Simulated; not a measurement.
# Dielectric response of KCaF3 (001), KF faces films

Aim: the electronic and static ε of perovskite KCaF3 (001), KF faces from films of several thicknesses in a field.

Method: plane-wave DFT, PBEsol, built-in PAW.

**1. Starting point**

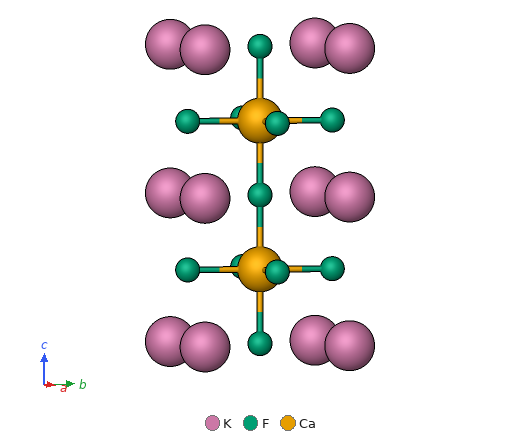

The cell as given, from the side, with the c axis up (potassium pink, fluorine teal, calcium orange). Some periodic images of atoms are drawn too.

The cell holds 12 atoms: 3 K, 7 F and 2 Ca. Its edges and angles: a = 4.380 Å, b = 4.380 Å, c = 26.760 Å, α = 90.0°, β = 90.0°, γ = 90.0°. It derives from KCaF3 (perovskite KCaF3). Vacuum lies along c.

**2. Relaxing the slab, 12 atoms, units 2**

The structure is relaxed first, because levels and dipoles at a surface follow the positions of the outer atoms.

Input file input.yaml:

```yaml
crystal:
  lattice:
    - [4.38, 0.0, 0.0]
    - [0.0, 4.38, 0.0]
    - [0.0, 0.0, 26.76]
  atoms:
    - { symbol: K, position: [0.0, 0.0, 0.33632287] }
    - { symbol: F, position: [0.5, 0.5, 0.33632287] }
    - { symbol: Ca, position: [0.5, 0.5, 0.418161435] }
    - { symbol: F, position: [0.0, 0.5, 0.418161435] }
    - { symbol: F, position: [0.5, 0.0, 0.418161435] }
    - { symbol: K, position: [0.0, 0.0, 0.5] }
    - { symbol: F, position: [0.5, 0.5, 0.5] }
    - { symbol: Ca, position: [0.5, 0.5, 0.581838565] }
    - { symbol: F, position: [0.0, 0.5, 0.581838565] }
    - { symbol: F, position: [0.5, 0.0, 0.581838565] }
    - { symbol: K, position: [0.0, 0.0, 0.66367713] }
    - { symbol: F, position: [0.5, 0.5, 0.66367713] }
kpoints:
  mp_grid: { grid: [6, 6, 1] }
hamiltonian:
  xc: pbesol
scf:
  occupations: { method: fixed }
  convergence: { dr2_threshold: 1.0e-09 }
efield:
  axis: 3
  dipole_correction: true
  ramp_position: 0.97
  ramp_width: 0.06
relax:
  f_tol: 0.003
  max_steps: 100
output:
  eigenvalues: true
  write_potential: true
  write_density: true
  volumetric_format: npy
```

Run with:

```sh
$ dft run input.yaml --threads 8 --pin off --max-ram 12288MiB --backend cpu --events-out ev --progress --plain --runs-dir out
```

Numbers of over 12 decimals in the logs are rounded to 6 here.

Output:

```text
Engine: dft, aarch64-unknown-linux-gnu
Pseudopotentials: kind: paw
Pseudopotential: K, paw, valence charge 9, recommended cutoff 420 eV (normal), K.paw
Pseudopotential: F, paw, valence charge 7, recommended cutoff 420 eV (normal), F.paw
Pseudopotential: Ca, paw, valence charge 10, recommended cutoff 420 eV (normal), Ca.paw
Functional definition: PBEsol
  exchange = pbesol_x
  correlation = pbesol_c
Crystal: 12 atoms, lattice volume = 513.375 Å³
Basis set: ecut = 420 eV, 10097 PW (Γ), exchange–correlation on 60×60×360 points (8 copies of the dense FFT grid, shifted against one another)
Bands: 60, of which v1, the nominal top of the filled ones, is band 48 counted from 1 (47 counted from 0)
Symmetry: 8 space group operations
k-points: 10 of 36
Non-local potential: K, projectors of the file, l = 0: 3, l = 1: 2, l = 2: 2
Non-local potential: F, projectors of the file, l = 0: 2, l = 1: 2, l = 2: 1
Non-local potential: Ca, projectors of the file, l = 0: 3, l = 1: 2, l = 2: 2
PAW form: soft (Blöchl's): semilocal exchange-correlation on the pseudo side does not see the compensation charge
PAW frozen core: K, regenerated for the run's functional, and the local potential with it (the file was generated under x = pbe(κ = 0.804, μ = 0.219515), c = pbe(β = 0.066725))
PAW frozen core: F, regenerated for the run's functional, and the local potential with it (the file was generated under x = pbe(κ = 0.804, μ = 0.219515), c = pbe(β = 0.066725))
PAW frozen core: Ca, regenerated for the run's functional, and the local potential with it (the file was generated under x = pbe(κ = 0.804, μ = 0.219515), c = pbe(β = 0.066725))
PAW one-centre angular grid: K, 110 points (default); XC on 64 Gauss nodes
PAW one-centre angular grid: F, 110 points (default); XC on 64 Gauss nodes
PAW one-centre angular grid: Ca, 110 points (default); XC on 64 Gauss nodes
Initial density: superposition of atomic densities (neutral atoms: chi_scale 0, normalization atom), corrected by the library's trained network
Initial wavefunctions: pseudopotential atomic-orbital guess
Functional: x = pbesol(κ = 0.804, μ = 0.123457), c = pbesol(β = 0.046)
SCF iter   1: F=—  HF=-13757.967960 eV  |F-HF|=—  |Δ(HF+E_count)|=         —  Δρ=6.90e-3  dr2=1.54e-1  ethr=1.77e-3  p=0.000 e·Å  D=7.78e-14 V/Å  ΔV_dip=-0.00 eV  dr2_dipole=1.66e-9  V_vac-E_F(+/−)=5.90/5.90 eV  ⟨swp⟩=4.9  Hψ=1941  notcnv=0  defer=82
efield: sawtooth ramp at fractional position 0.9700 (set: `efield.ramp_position`, or a place that a band, a saddle search or an elastic batch's reference lends), width 0.0600; the density the first Hamiltonian is built on has a dipole p = 0.000 e·Å; the dipole correction subtracts the counter field D = 7.78e-14 V/Å, which shifts the + side's vacuum level by -0.00 eV against the − side's; the planar-averaged density in the ramp window peaks in size at 8.4e-6 e/Å³
preconditioner: auto → Resta (q_TF=auto, 2.063 Å⁻¹)  ε∞=1.9  [insulator: Δε(μ)=5.003 eV  Ē_g=16.052 eV  n_scr=80 (ndim 8)  ℏωp=15.2 eV  f_vac=0.582  ε∞_Penn≈1.9  vacuum switching on, ρ_ref=1.9e-2 e/Å³]
SCF iter   2: F=—  HF=-13757.931428 eV  |F-HF|=—  |Δ(HF+E_count)|=   3.65e-2  Δρ=2.53e-3  dr2=1.88e-2  ethr=1.61e-4  p=0.000 e·Å  D=9.94e-6 V/Å  ΔV_dip=-0.00 eV  dr2_dipole=7.16e-10  V_vac-E_F(+/−)=6.06/6.06 eV  ⟨swp⟩=2.0  Hψ=1144  notcnv=0  defer=97
density mixer auto → msr1: gapped (density of states about μ 0.00 of a free-electron gas's, 80 screened modes)
SCF iter   3: F=—  HF=-13757.926298 eV  |F-HF|=—  |Δ(HF+E_count)|=   5.13e-3  Δρ=5.06e-4  dr2=1.17e-3  ethr=1.96e-5  p=0.000 e·Å  D=5.25e-6 V/Å  ΔV_dip=-0.00 eV  dr2_dipole=1.73e-10  V_vac-E_F(+/−)=5.96/5.96 eV  ⟨swp⟩=2.1  Hψ=969  notcnv=0  defer=100
SCF iter   4: F=—  HF=-13757.926303 eV  |F-HF|=—  |Δ(HF+E_count)|=   4.88e-6  Δρ=1.87e-4  dr2=1.20e-4  ethr=1.22e-6  p=-0.000 e·Å  D=-1.63e-6 V/Å  ΔV_dip=0.00 eV  dr2_dipole=2.27e-11  V_vac-E_F(+/−)=5.91/5.91 eV  ⟨swp⟩=2.7  Hψ=1051  notcnv=0  defer=100
SCF iter   5: F=—  HF=-13757.926306 eV  |F-HF|=—  |Δ(HF+E_count)|=   3.30e-6  Δρ=7.43e-5  dr2=1.61e-5  ethr=1.25e-7  p=-0.000 e·Å  D=-8.21e-7 V/Å  ΔV_dip=0.00 eV  dr2_dipole=4.21e-12  V_vac-E_F(+/−)=5.90/5.90 eV  ⟨swp⟩=2.1  Hψ=943  notcnv=0  defer=100
SCF iter   6: F=—  HF=-13757.926311 eV  |F-HF|=—  |Δ(HF+E_count)|=   4.28e-6  Δρ=1.54e-5  dr2=8.35e-7  ethr=1.68e-8  p=0.000 e·Å  D=1.87e-7 V/Å  ΔV_dip=-0.00 eV  dr2_dipole=1.13e-13  V_vac-E_F(+/−)=5.90/5.90 eV  ⟨swp⟩=2.0  Hψ=771  notcnv=0  defer=100
SCF iter   7: F=—  HF=-13757.926193 eV  |F-HF|=—  |Δ(HF+E_count)|=   1.18e-4  Δρ=3.47e-6  dr2=3.85e-8  ethr=8.70e-10  p=0.000 e·Å  D=1.17e-7 V/Å  ΔV_dip=-0.00 eV  dr2_dipole=2.08e-14  V_vac-E_F(+/−)=5.90/5.90 eV  ⟨swp⟩=2.0  Hψ=900  notcnv=0  defer=83
SCF iter   8: F=—  HF=-13757.926193 eV  |F-HF|=—  |Δ(HF+E_count)|=   7.25e-8  Δρ=8.99e-7  dr2=2.33e-9  ethr=4.01e-11  p=0.000 e·Å  D=3.54e-8 V/Å  ΔV_dip=-0.00 eV  dr2_dipole=8.00e-15  V_vac-E_F(+/−)=5.90/5.90 eV  ⟨swp⟩=2.0  Hψ=968  notcnv=0  defer=89
iter 9 did not close the SCF: its close was put off until two iterations running show no level that it waits for move by more than its bar (scf_convergence_deferred on its scf_iter line)
SCF iter   9: F=-13757.926193 eV  HF=-13757.926193 eV  |F-HF|=5.86e-10  |Δ(HF+E_count)|=   1.35e-9  Δρ=5.19e-7  dr2=9.02e-10  ethr=1.04e-12  p=0.000 e·Å  D=5.48e-9 V/Å  ΔV_dip=-0.00 eV  dr2_dipole=3.54e-17  V_vac-E_F(+/−)=5.90/5.90 eV  ⟨swp⟩=46.5  Hψ=5616  notcnv=0
iter 10 did not close the SCF: its close was put off until two iterations running show no level that it waits for move by more than its bar (scf_convergence_deferred on its scf_iter line)
SCF iter  10: F=-13757.926193 eV  HF=-13757.926193 eV  |F-HF|=8.19e-11  |Δ(HF+E_count)|=  5.09e-11  Δρ=7.73e-8  dr2=2.23e-11  ethr=1.00e-12  p=-0.000 e·Å  D=-9.68e-10 V/Å  ΔV_dip=0.00 eV  dr2_dipole=2.01e-17  V_vac-E_F(+/−)=5.90/5.90 eV  ⟨swp⟩=5.2  Hψ=3094  notcnv=0
SCF iter  11: F=-13757.926193 eV  HF=-13757.926193 eV  |F-HF|=7.64e-11  |Δ(HF+E_count)|=  3.64e-12  Δρ=2.67e-8  dr2=2.70e-12  ethr=1.00e-12  p=0.000 e·Å  D=2.38e-10 V/Å  ΔV_dip=-0.00 eV  dr2_dipole=8.35e-19  V_vac-E_F(+/−)=5.90/5.90 eV  ⟨swp⟩=5.0  Hψ=2635  notcnv=0
SCF 1 converged in 11 iterations: F = -13757.926193 eV  dr2 = 2.70e-12
  greatest PAW one-centre occupation: 0.996 electrons in one spin orbital (limit 2), on the Ca atom at site 7 (counted from 0), in its partial waves of l = 0
relax step   1: F+E_penalty+E_count = -13757.92619273 eV  Δ(F+E_penalty+E_count) = +0.000e0 eV  max|allowed force component| = 5.366e-1 eV/Å  Δτ_max = 0.0000 Å  (11 SCF iters, accepted)
[...]
SCF iter   8: F=-13758.084711 eV  HF=-13758.084711 eV  |F-HF|=2.42e-10  |Δ(HF+E_count)|=   3.39e-9  Δρ=1.56e-7  dr2=9.92e-11  ethr=1.04e-12  p=-0.000 e·Å  D=-7.81e-9 V/Å  ΔV_dip=0.00 eV  dr2_dipole=3.11e-16  V_vac-E_F(+/−)=6.78/6.78 eV  ⟨swp⟩=20.1  Hψ=4200  notcnv=0
SCF 3 converged in 8 iterations: F = -13758.084711 eV  dr2 = 9.92e-11
relax step   3: F+E_penalty+E_count = -13758.08471063 eV  Δ(F+E_penalty+E_count) = -9.317e-3 eV  max|allowed force component| = 1.940e-1 eV/Å  Δτ_max = 0.0300 Å  (8 SCF iters, accepted)
[...]
relax step   4: F+E_penalty+E_count = -13758.09097909 eV  Δ(F+E_penalty+E_count) = -6.268e-3 eV  max|allowed force component| = 1.558e-2 eV/Å  Δτ_max = 0.0402 Å  (8 SCF iters, accepted)
SCF iter   1: F=—  HF=-13758.091233 eV  |F-HF|=—  |Δ(HF+E_count)|=         —  Δρ=1.35e-4  dr2=1.91e-4  ethr=1.12e-6  p=0.000 e·Å  D=1.97e-9 V/Å  ΔV_dip=-0.00 eV  dr2_dipole=2.26e-15  V_vac-E_F(+/−)=6.81/6.81 eV  ⟨swp⟩=3.1  Hψ=1207  notcnv=0  defer=100
efield: sawtooth ramp at fractional position 0.9700 (set: `efield.ramp_position`, or a place that a band, a saddle search or an elastic batch's reference lends), width 0.0600; the density the first Hamiltonian is built on has a dipole p = 0.000 e·Å; the dipole correction subtracts the counter field D = 1.97e-9 V/Å, which shifts the + side's vacuum level by -0.00 eV against the − side's; the planar-averaged density in the ramp window peaks in size at 6.1e-8 e/Å³
preconditioner: auto → Resta (q_TF=auto, 2.063 Å⁻¹)  ε∞=1.8  [insulator: Δε(μ)=5.672 eV  Ē_g=16.650 eV  n_scr=80 (ndim 8)  ℏωp=15.2 eV  f_vac=0.593  ε∞_Penn≈1.8  vacuum switching on, ρ_ref=2.0e-2 e/Å³]
SCF iter   2: F=—  HF=-13758.091173 eV  |F-HF|=—  |Δ(HF+E_count)|=   6.01e-5  Δρ=5.95e-5  dr2=2.78e-5  ethr=1.99e-7  p=-0.000 e·Å  D=-1.37e-8 V/Å  ΔV_dip=0.00 eV  dr2_dipole=1.06e-14  V_vac-E_F(+/−)=6.81/6.81 eV  ⟨swp⟩=2.0  Hψ=913  notcnv=0  defer=100  κ⁻¹=1.0e0(r=1)
density mixer auto → broyden: gapped, where msr1 would fit the directions that read negative (density of states about μ 0.00 of a free-electron gas's, 80 screened modes)
SCF iter   3: F=—  HF=-13758.091169 eV  |F-HF|=—  |Δ(HF+E_count)|=   3.94e-6  Δρ=2.05e-5  dr2=1.40e-6  ethr=2.89e-8  p=-0.000 e·Å  D=-5.52e-8 V/Å  ΔV_dip=0.00 eV  dr2_dipole=3.29e-15  V_vac-E_F(+/−)=6.82/6.82 eV  ⟨swp⟩=2.0  Hψ=755  notcnv=0  defer=95  κ⁻¹=6.5e-2(r=2)
SCF iter   4: F=—  HF=-13758.091050 eV  |F-HF|=—  |Δ(HF+E_count)|=   1.19e-4  Δρ=8.00e-6  dr2=1.91e-7  ethr=1.45e-9  p=-0.000 e·Å  D=-4.51e-8 V/Å  ΔV_dip=0.00 eV  dr2_dipole=1.17e-14  V_vac-E_F(+/−)=6.81/6.81 eV  ⟨swp⟩=2.3  Hψ=917  notcnv=0  defer=71  κ⁻¹=4.4e-3(r=3)
SCF iter   5: F=—  HF=-13758.091050 eV  |F-HF|=—  |Δ(HF+E_count)|=   1.27e-7  Δρ=2.20e-6  dr2=1.34e-8  ethr=1.99e-10  p=-0.000 e·Å  D=-7.90e-8 V/Å  ΔV_dip=0.00 eV  dr2_dipole=3.42e-15  V_vac-E_F(+/−)=6.81/6.81 eV  ⟨swp⟩=2.0  Hψ=869  notcnv=0  defer=75  κ⁻¹=3.2e-4(r=4)
SCF iter   6: F=—  HF=-13758.091050 eV  |F-HF|=—  |Δ(HF+E_count)|=   1.09e-8  Δρ=6.96e-7  dr2=1.10e-9  ethr=1.40e-11  p=-0.000 e·Å  D=-6.26e-8 V/Å  ΔV_dip=0.00 eV  dr2_dipole=1.33e-15  V_vac-E_F(+/−)=6.81/6.81 eV  ⟨swp⟩=2.0  Hψ=909  notcnv=0  defer=76  κ⁻¹=6.7e-5(r=5)
SCF iter   7: F=-13758.091050 eV  HF=-13758.091050 eV  |F-HF|=3.78e-10  |Δ(HF+E_count)|=  6.40e-10  Δρ=2.81e-7  dr2=1.12e-10  ethr=1.04e-12  p=-0.000 e·Å  D=-5.34e-8 V/Å  ΔV_dip=0.00 eV  dr2_dipole=3.35e-16  V_vac-E_F(+/−)=6.81/6.81 eV  ⟨swp⟩=16.3  Hψ=3736  notcnv=0
SCF 5 converged in 7 iterations: F = -13758.091050 eV  dr2 = 1.12e-10
relax step   5: F+E_penalty+E_count = -13758.09105012 eV  Δ(F+E_penalty+E_count) = -7.103e-5 eV  max|allowed force component| = 1.560e-3 eV/Å  Δτ_max = 0.0037 Å  (7 SCF iters, accepted)
WARN: The output density's exchange-correlation potential varies sharply where the density is thin. Do not read a vacuum level from v_tot or v_xc, or from such a field of the output density. On a cell that repeats whose density bears no net charge and no dipole along the vacuum's axis use v_es (v_loc + v_h of the components); under efield.dipole_correction with no amplitude use v_es + v_field, which holds any externa [...]
SCF converged after 7 iterations
Stability not checked: this state was not tested for a lower state beside it, because the mixer in use, unlike msr1, does not test its closes by its own steps (another_mixer; see scf.mixing.algorithm and scf.lower_state_search)
Free energy (F): -13758.091050 eV
Harris-Foulkes:  -13758.091050 eV  (|F-HF|=3.78e-10)
Internal energy: -13758.091050 eV  (E = F + TS)
E sigma→0 (E₀):  -13758.091050 eV
Fermi energy:    -3.274042 eV
Dipole field:    D = -0.000000 V/Å  (p = -0.000000 e·Å, saw-weighted, corrected)
Work function:   Φ+ = 6.8136 eV   Φ− = 6.8136 eV
Levels:          The Fermi level and band energies are counted from a zero that moves with the ramp; work functions are not
--- Per-component energies (eV) ---
  E_band       = -1319.200518
  E_kinetic    = 2766.570055
  E_local      = -82199.378313  (includes V_loc(G=0)·N_el)
  E_nonlocal   = 685.782397
  E_hartree    = 39826.751150
  E_xc         = -1227.611194
  E_vxc        = -1547.996994  (∫ρ·V_xc dr)
  E_paw        = -5314.045149  (= ΣΔE_a)
  E_vpaw       = -677.694110  (= ΣTr[D̂ρ^β])
  E_aug_tail   = 0.014214  (compensation charges beyond the density's cutoff)
  E_efield     = 0.000000  (sawtooth field / dipole correction)
  E_vefield    = -0.000000  (∫n·V_field dr)
  E_ewald      = 31702.967448
  E_core_change = 0.858343  (= ΣΔE_core)
  E_smearing   = -0.000000  (= −TS)
  E_closure    = -0.000000  (closes the sum)
  Σ components = -13758.091050   (vs F -13758.091050, Δ=0.00e0)
--- Forces (eV/Å), atoms counted from 1 ---
  atom   1  K     -0.00000000     0.00000000    -0.00018342
  atom   2  F      0.00000000     0.00000000     0.00081218
  atom   3  Ca     0.00000000     0.00000000     0.00021058
  atom   4  F     -0.00000000     0.00000000    -0.00155954
  atom   5  F      0.00000000     0.00000000    -0.00155954
  atom   6  K      0.00000000     0.00000000    -0.00000005
  atom   7  F     -0.00000000     0.00000000    -0.00000010
  atom   8  Ca     0.00000000     0.00000000    -0.00021032
  atom   9  F     -0.00000000     0.00000000     0.00155943
  atom  10  F      0.00000000     0.00000000     0.00155943
  atom  11  K      0.00000000     0.00000000     0.00018391
  atom  12  F     -0.00000000     0.00000000    -0.00081270
  max |Σ_I F_I| component: 1.45e-7 eV/Å
--- Band table (eV; the first three rows and the last of 10) ---
  k-point 0: bands = [... 44 lower, -3.3183, -3.3089, -3.3089, -3.2884, 2.4036, 2.6005, 3.3135, 3.7768, ... 8 higher]
  k-point 1: bands = [... 44 lower, -3.3399, -3.3356, -3.3260, -3.2757, 2.7102, 2.8581, 3.5744, 4.0003, ... 8 higher]
  k-point 2: bands = [... 44 lower, -3.3697, -3.3675, -3.3593, -3.2864, 3.4796, 3.5564, 4.3029, 4.6474, ... 8 higher]
  k-point 9: bands = [... 44 lower, -3.3272, -3.3154, -3.3154, -3.3105, 5.5690, 5.7712, 5.8703, 5.8703, ... 8 higher]
--- Relaxed structure (5 steps of the walk, 5 accepted, 0 SCFs on fresh bases) ---
  F+E_penalty+E_count = -13758.09105012 eV   max|allowed force component| = 1.560e-3 eV/Å
  atoms:
    - { symbol: K, position: [0, 0.0, 0.346233] }
    - { symbol: F, position: [0.5, 0.5, 0.335340] }
    - { symbol: Ca, position: [0.5, 0.5, 0.416671] }
    - { symbol: F, position: [0, 0.5, 0.418216] }
    - { symbol: F, position: [0.5, 0.0, 0.418216] }
    - { symbol: K, position: [0, 0.0, 0.500000] }
    - { symbol: F, position: [0.5, 0.5, 0.500000] }
    - { symbol: Ca, position: [0.5, 0.5, 0.583329] }
    - { symbol: F, position: [0, 0.5, 0.581784] }
    - { symbol: F, position: [0.5, 0.0, 0.581784] }
    - { symbol: K, position: [0, 0.0, 0.653767] }
    - { symbol: F, position: [0.5, 0.5, 0.664660] }
```

The job ended after 42 s (8 threads of Arm Neoverse N1, shared host; peak memory 1.5 GiB; 5.3 min of CPU time).

The steps of the relaxation:

| step | energy less that of the first step (eV) | largest force component (eV/Å) |
| --- | --- | --- |
| 1 | 0.0000 | 0.5366 |
| 2 | -0.1492 | 0.3064 |
| 3 | -0.1585 | 0.1940 |
| 4 | -0.1648 | 0.0156 |
| 5 | -0.1649 | 0.0016 |

Forces are held to the 8 operations that the run works with; a distortion that breaks them can't arise in this run.

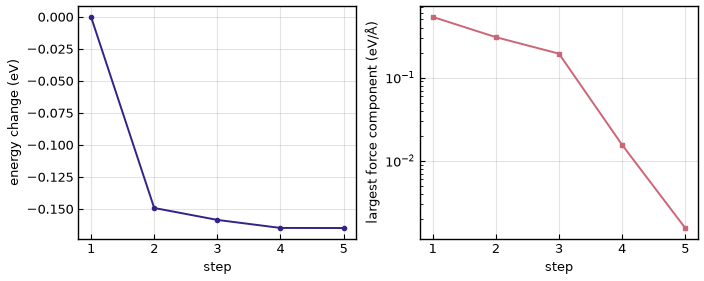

Energy and largest force along the relaxation.

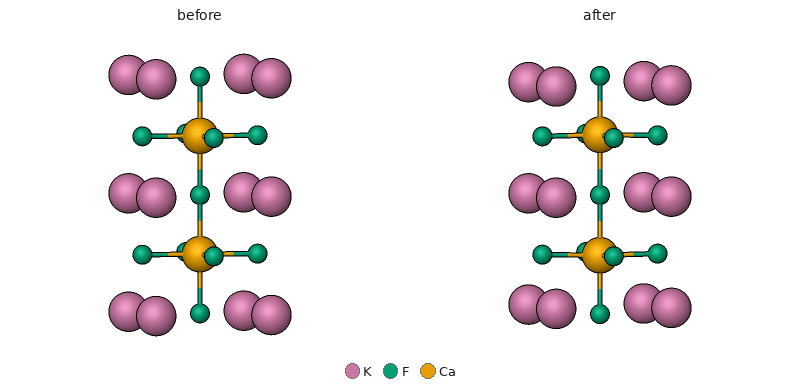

The structure before and after the relaxation, drawn at the same scale.

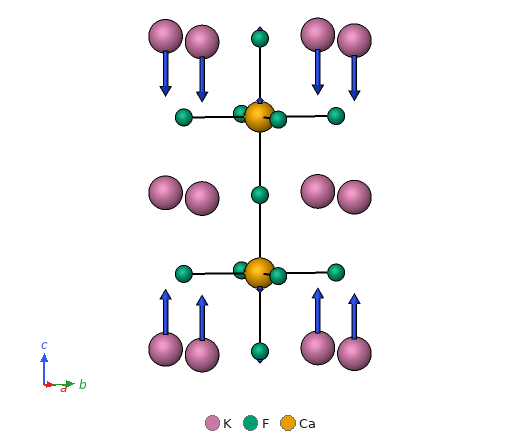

Displacements in the relaxation, exaggerated; the longest in the cell stands for 0.27 Å. Some periodic images of atoms are drawn too.

The atoms that moved most (Å):

| atom | dx | dy | dz | length |
| --- | --- | --- | --- | --- |
| K11 | 0.000 | 0.000 | -0.265 | 0.265 |
| K1 | 0.000 | 0.000 | 0.265 | 0.265 |
| Ca8 | 0.000 | 0.000 | 0.040 | 0.040 |
| Ca3 | 0.000 | 0.000 | -0.040 | 0.040 |
| F12 | 0.000 | 0.000 | 0.026 | 0.026 |
| F2 | 0.000 | 0.000 | -0.026 | 0.026 |

Numbers from this step:

* gap on the k-mesh: 5.678 eV
* dipole along the normal: -1.08e-7 e·Å
* ionisation energy, upper face: 6.814 eV
* electron affinity, upper face: 1.136 eV

Running mean over 4.38 Å of the planar mean; the ramp of the sawtooth is left out. Electron's electrostatic potential energy less the highest filled level against z:

| z (Å) | electron's electrostatic potential energy less the highest filled level (eV) |
| --- | --- |
| 4 | 6.81 |
| 5 | 6.81 |
| 6 | 6.76 |
| 7 | 5.53 |
| 8 | 4.27 |
| 9 | 2.45 |
| 10 | 0.830 |
| 11 | 0.412 |
| 12 | 0.509 |
| 13 | 0.775 |
| 14 | 0.726 |
| 15 | 0.409 |
| 16 | 0.521 |
| 17 | 0.952 |
| 18 | 3.16 |
| 19 | 4.44 |
| 20 | 6.00 |
| 21 | 6.79 |
| 22 | 6.81 |
| 23 | 6.81 |

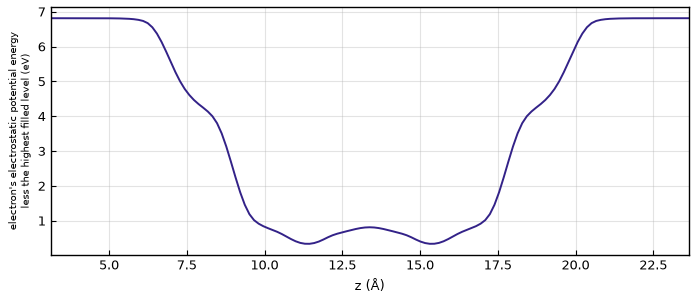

Electron's electrostatic potential energy less the highest filled level against z.

The relaxation took 5 steps and lowered the energy by 0.16 eV; the largest force on the free atoms ends at 0.0016 eV/Å.

The gap is 5.68 eV, with the valence edge 6.81 eV and the conduction edge 1.14 eV under the upper vacuum level.

(Part 1 of 4 ends here.)

[Logs are printed without paths, hosts, clocks, repeated set-up lines and the standing remarks that a program may print on its own settings, such as how far it seeks lower states.]

[Hosts, paths, dates, database ids (printed as entryN), source tags and the programs' standing remarks are cut or masked in the printed files.]

[Maps of the electrostatic potential energy from the program leave out the sawtooth potential of an applied field or a dipole correction, so their vacuum need not be flat; planar profiles and work functions include it.]
